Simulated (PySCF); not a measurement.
NMR shielding calculation, with input and output: C5H10F2Si

- system: C5H10F2Si
- method: GIAO PBE/pcSseg-1 NMR shielding, non-relativistic, gas phase (PySCF 2.14.0)

The geometry comes from this level: GFN2-xTB. It belongs to a series of runs on one base structure; here: PBE/pcSseg-1; grid level 4; level_shift 0.2. Figures and captions count atoms from 1; the log counts them from 0 in places.

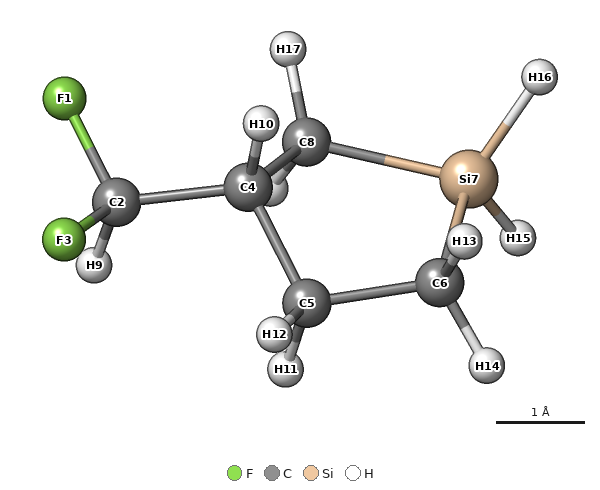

*The structure as given in the input (ball-and-stick view, seen at a tilt; atoms are numbered from 1 in the order of the input).*

Bond lengths as drawn: C–C 1.52 to 1.53 Å, C–F 1.36 Å, C–H 1.09 to 1.10 Å, C–Si 1.91 Å and H–Si 1.46 Å.

Input file:
```
{"job": {"kind": "nmr", "xc": "PBE", "basis": "pcSseg-1", "pop": true, "scf": {"level_shift": 0.2}, "grid": 4}, "charge": 0, "multiplicity": 1}
F      2.615812    -0.377248     1.538470
C      2.114732     0.157472     0.395732
F      2.674502     1.390976     0.290984
C      0.598073     0.239567     0.446664
C      0.029514     0.878155    -0.822223
C     -1.495911     0.782985    -0.746731
Si    -1.839044    -0.917008     0.049208
C     -0.026990    -1.148382     0.602672
H      2.489327    -0.448052    -0.445018
H      0.332473     0.859701     1.309258
H      0.390199     0.320216    -1.690195
H      0.367433     1.911053    -0.923283
H     -1.879570     1.586266    -0.117254
H     -1.938862     0.917770    -1.730981
H     -2.255425    -1.939895    -0.912146
H     -2.770821    -0.839662     1.175305
H      0.095802    -1.514961     1.619264
H      0.489998    -1.852638    -0.051381
```

The first line tells a small driver script what to run in PySCF; the rest is the geometry in Å.

Run as:
```bash
OMP_NUM_THREADS=1 python <driver script> task.json out
```

Output:
```
final grid: 386712 points
cycle   1  E = -684.9622810881  dE =  7.072e-01  |g| = 8.142e-01  |ddm| = 3.684e+00
cycle   2  E = -684.8998081669  dE =  6.247e-02  |g| = 1.108e+00  |ddm| = 1.132e+00
cycle   3  E = -685.0766223247  dE = -1.768e-01  |g| = 2.069e-01  |ddm| = 4.258e-01
cycle   4  E = -685.0858455573  dE = -9.223e-03  |g| = 4.487e-02  |ddm| = 1.517e-01
cycle   5  E = -685.0862043493  dE = -3.588e-04  |g| = 6.230e-03  |ddm| = 4.901e-02
cycle   6  E = -685.0862136982  dE = -9.349e-06  |g| = 3.663e-03  |ddm| = 1.230e-02
cycle   7  E = -685.0862159708  dE = -2.273e-06  |g| = 1.057e-03  |ddm| = 2.734e-03
cycle   8  E = -685.0862161683  dE = -1.976e-07  |g| = 2.383e-04  |ddm| = 9.761e-04
cycle   9  E = -685.0862161814  dE = -1.310e-08  |g| = 8.285e-05  |ddm| = 3.039e-04
cycle  10  E = -685.0862161828  dE = -1.345e-09  |g| = 3.804e-05  |ddm| = 1.100e-04
cycle  11  E = -685.0862161831  dE = -3.147e-10  |g| = 8.633e-06  |ddm| = 4.421e-05
level shift removed, Fock matrix diagonalised once more
converged SCF energy = -685.0862161831

GIAO shielding tensors (ppm)
atom      isotropic    diamagn.    paramagn.     s11        s22        s33       span
  0 F      286.909     471.272    -184.364    188.943    313.479    358.303    169.360
  1 C       48.499     242.038    -193.539     26.942     53.339     65.217     38.275
  2 F      283.558     471.918    -188.359    191.929    309.849    348.898    156.969
  3 C      129.428     251.999    -122.571    103.648    128.677    155.957     52.308
  4 C      147.698     249.532    -101.834    124.611    153.938    164.545     39.934
  5 C      171.657     250.458     -78.800    153.748    166.702    194.522     40.775
  6 Si     363.832     880.810    -516.978    302.814    370.701    417.982    115.168
  7 C      169.495     251.225     -81.730    151.498    164.490    192.498     41.000
  8 H       25.651      29.355      -3.704     24.363     24.947     27.643      3.280
  9 H       29.763      33.268      -3.505     27.650     27.798     33.841      6.191
 10 H       30.677      32.575      -1.898     26.151     29.890     35.989      9.837
 11 H       29.270      31.299      -2.028     23.285     28.989     35.537     12.252
 12 H       30.650      30.447       0.203     25.746     28.006     38.198     12.453
 13 H       30.437      29.330       1.107     25.559     27.554     38.197     12.638
 14 H       27.273      28.813      -1.541     23.920     24.639     33.259      9.340
 15 H       27.226      28.860      -1.633     23.857     24.587     33.235      9.378
 16 H       30.317      30.738      -0.420     24.939     28.634     37.378     12.439
 17 H       31.188      31.721      -0.533     26.386     29.637     37.541     11.156
```

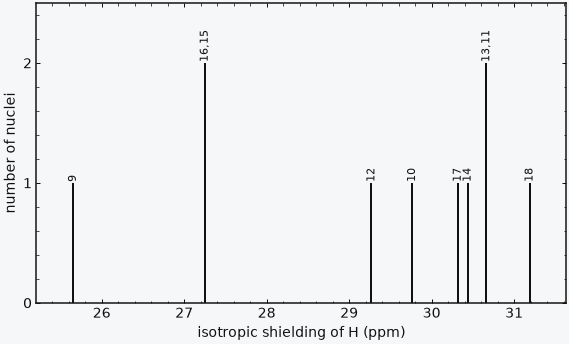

*Isotropic shieldings of the hydrogen nuclei in this fixed geometry, labelled by atom number; shielding grows to the right, so chemical shift grows to the left.*

The least shielded is H9 (25.7 ppm), the most shielded H18 (31.2 ppm).

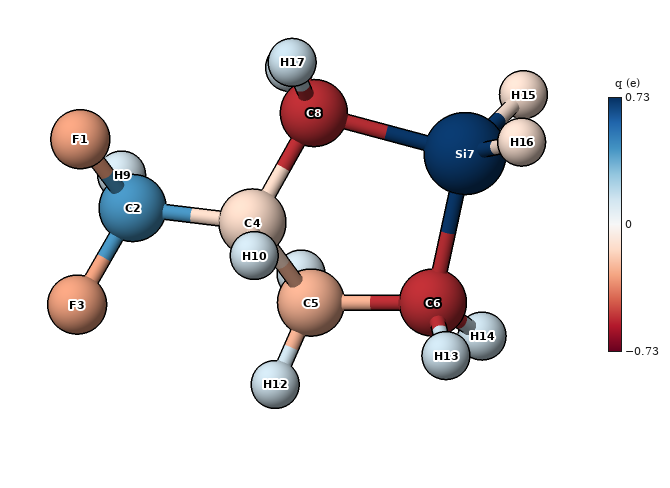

*IAO charges, as the colour of each atom (ball-and-stick view, seen at a tilt; atoms are numbered from 1 in the order of the input).*

By element: F −0.29, C −0.54 to +0.42, Si +0.70 and H −0.11 to +0.16 e.

Results in brief:

| quantity | value |
| --- | --- |
| outcome | converged |
| total energy | −685.086216 hartree |
| HOMO | −7.19 eV |
| LUMO | −0.08 eV |
| dipole moment | 1.92 D |
| isotropic shielding, F | 283.6 to 286.9 ppm |
| isotropic shielding, C | 48.5 to 171.7 ppm |
| isotropic shielding, Si | 363.8 ppm |
| isotropic shielding, H | 25.7 to 31.2 ppm |
| hardware | 1 CPU thread, shared host |
| wall time | 73 s |
| peak memory | 0.75 GiB |

Settings chosen away from the usual ones: PBE/pcSseg-1; grid level 4; level_shift 0.2.

Hardware used: one thread of Arm Neoverse V1. The machine was shared with other jobs.
